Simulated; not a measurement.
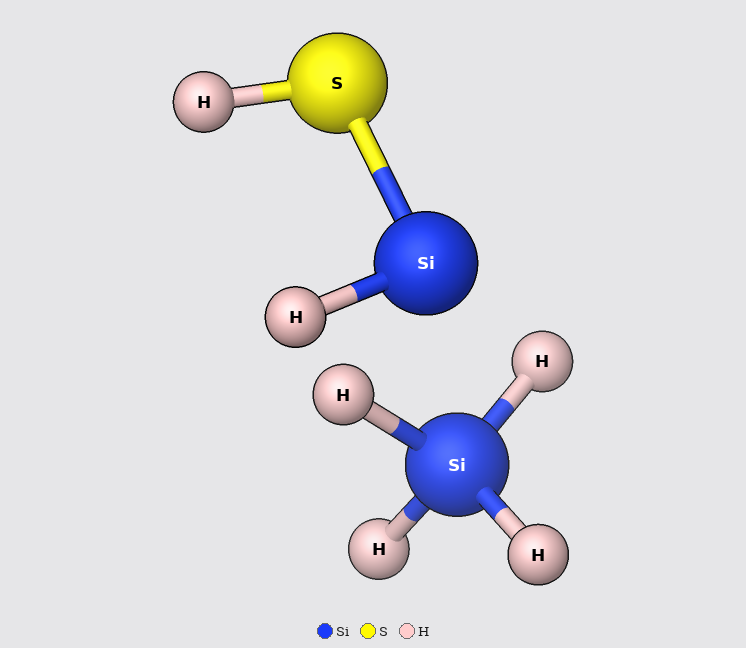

Computed geometry: PBE0-D4/def2-TZVP optimisation. No frequency run is at hand to confirm it as a minimum. Method: RHF-CCSD(T), frozen core/def2-TZVPP.

Computed properties:

The species is H6SSi2.
- T1 diagnostic: 0.014

The CCSD(T)/def2-TZVPP run behind this (9 atoms in its input) took 76 s of wall time on 2 threads of Intel Xeon at 2.5 GHz. The host was shared, and the program was a development build.
